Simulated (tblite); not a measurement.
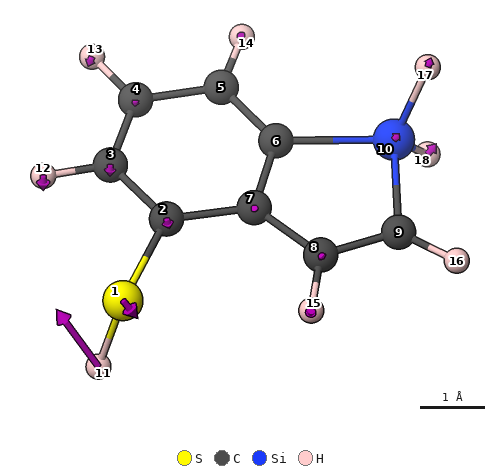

A relaxation of C₈H₈SSi. The starting structure is drawn; purple arrows show the displacements, at their true length. The two geometries are superimposed by the best rigid fit.

Style: ball-and-stick. Shown at a tilt.

Computed with GFN2-xTB geometry optimisation, gas phase (tblite 0.8.0). 

Atoms of which element are displaced furthest, and by how much?

Hydrogen: up to 1.25 Å, against 0.43 Å for sulfur.

Describe the change and its energy.

H11 moves most after the best rigid fit: 1.25 Å. By element the largest moves are H 1.25 Å, S 0.43 Å, C 0.21 Å, Si 0.15 Å. Among the contacts that change: S1–H11 1.415 → 1.332 Å, C7–C8 1.407 → 1.454 Å, C9–Si10 1.841 → 1.882 Å, C8–H15 1.120 → 1.082 Å. Bond angles that change, for instance: C2–S1–H11 106.7° → 95.7°, C5–C6–C7 126.1° → 119.9°, C9–Si10–H17 108.4° → 114.3°. Among other motions, torsion angles change about S1–C2 by about 80°. After 95 geometry steps the energy has fallen by 0.591 eV.

The GFN2-xTB geometry optimisation behind this (18 atoms in its input) needed 3.3 s of wall time on one thread of Intel Xeon at 2.5 GHz, with a peak memory of 0.18 GiB. The host was shared, so the time is rough.
